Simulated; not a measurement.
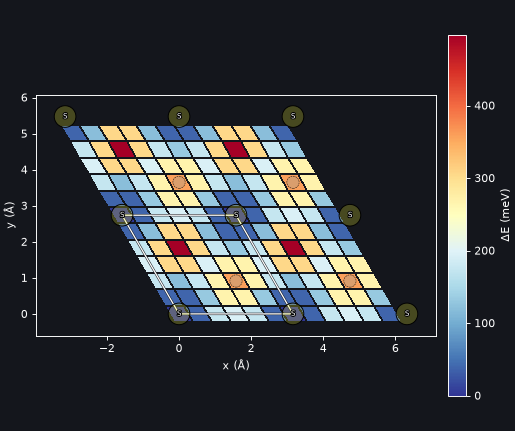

Energy landscape of Si on a two-dimensional sheet of WS₂ of the 1H type (12 atoms of substrate and one adsorbate in a 2 × 2 cell). Si is moved over the surface cell; relaxed at each place: the height of the adsorbate's atoms; substrate rigid; the origin of the map has the adsorbate above S5. Places are given modulo a cell vector. The map is drawn in real space over the plane of the surface. The scan uses a 6 × 6 grid; 10 points were computed and 26 follow by symmetry. Places are given in fractions of the 1 × 1 surface cell. All energies are given in meV relative to the lowest grid point. Energies and slopes of some neighbouring points disagree (a jump in structure or state, or too coarse a mesh). The magnetic moment jumps between some neighbouring points. Theory: DFT PBE+D3(BJ), scalar-relativistic, plane waves, PAW. Settings: cutoff 420 eV, k-mesh 6×6×1, gaussian smearing 0.05 eV, spin-polarised.

In the figure: one coloured cell a grid point, labelled circles for the atoms of the top layer and small ones for the second layer, the outline of one cell of the 2 × 2 shown. 

Describe this landscape.

Answer. The lowest grid point is at the top site over a surface S atom, (0/6, 0/6) of the cell vectors. The highest grid point, a threefold hollow, (2/6, 4/6) of the cell vectors, lies 498 meV above the lowest. At the lowest point the adsorbate has 1 S at 2.20 Å as nearest neighbours, at the highest 3 S at 2.63 Å. Its relaxed height above the top atom is 2.20 Å at the lowest and 1.90 Å at the highest point.

The whole map (10 points run) took 23 min on 4 threads of Arm Neoverse V2 (shared host).

PAW datasets: the set soft_1.
